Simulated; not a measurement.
**Single-point calculation of CH3F2Si**

- system: CH3F2Si, multiplicity 2
- method: B3LYP/def2-SVP, UKS

The geometry was optimised with PBE0/def2-SVP.

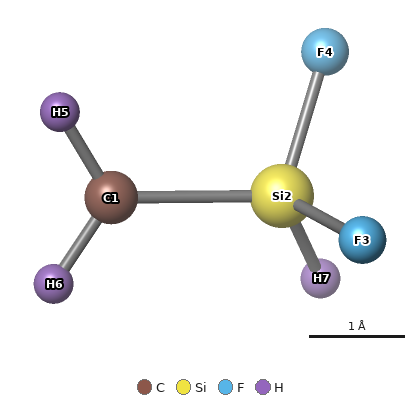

Figure 1. The structure (ball-and-stick view, seen at an oblique angle; atoms are numbered from 1 in the order of the input).

The input:
```yaml
crystal:
  periodic: [false, false, false]
  atoms:
    - {symbol: C, position_ang: [-0.119629, 0.926668, -0.162668]}
    - {symbol: Si, position_ang: [0.405326, -0.790600, 0.195155]}
    - {symbol: F, position_ang: [2.015049, -0.888790, 0.313695]}
    - {symbol: F, position_ang: [-0.012055, -1.732704, -1.048583]}
    - {symbol: H, position_ang: [-0.312340, 1.277120, -1.182467]}
    - {symbol: H, position_ang: [-0.243505, 1.681767, 0.621098]}
    - {symbol: H, position_ang: [-0.163947, -1.354861, 1.439270]}
basis:
  gaussian:
    orbitals: def2-SVP
magnetization:
  spin_polarized: true
  initial_magnetization: 1
hamiltonian:
  xc: {name: B3LYP}
```

Run on 1 thread of Arm Neoverse V1, 24 GiB of memory available, shared host.

Run as:
```bash
dft run job.yaml --threads 1 --pin off --max-ram 3480MiB --events-out events.jsonl --progress --plain --runs-dir runs
```

The program's output:
```
Functional definition: B3LYP
  name "B3LYP"
  parameter a0 = 0.2
  parameter ax = 0.72
  parameter ac = 0.81
  exchange = (1 - a0 - ax)*slater_x + ax*b88_x + a0*exact_x
  correlation = (1 - ac)*vwn_rpa_c + ac*lyp_c
725 factors; integrals over basis functions are off by at most 1.4e-3 eV
mean field evaluation 1: about -14387.4573 eV, gradient 3.4e1 eV
mean field evaluation 2: about -14384.4578 eV, gradient 4.7e1 eV
mean field evaluation 4: about -14391.8597 eV, gradient 1.2e0 eV
mean field evaluation 8: about -14391.9162 eV, gradient 7.2e-2 eV
mean field evaluation 16: about -14391.9162 eV, gradient 1.2e-4 eV
mean field -14391.91620435 eV, -528.8931653188 hartree, gradient 3.3e-5 eV, S^2 0.753041; 0 other end points of the search recorded, 0 dependent functions left out
reference -14391.91641480 eV, -528.8931730525 hartree; 21, 20 occupied and 54, 55 virtual orbitals, 725 factors
Total energy: -14391.91641480 eV, -528.8931730525 hartree
```

Results in brief:

```csv
quantity,value
outcome,converged
total energy,−528.893173 hartree
basis functions,75
⟨S²⟩,0.753
SCF solution under orbital rotations,stable
wall time,3.6 s
peak memory,0.17 GiB
```
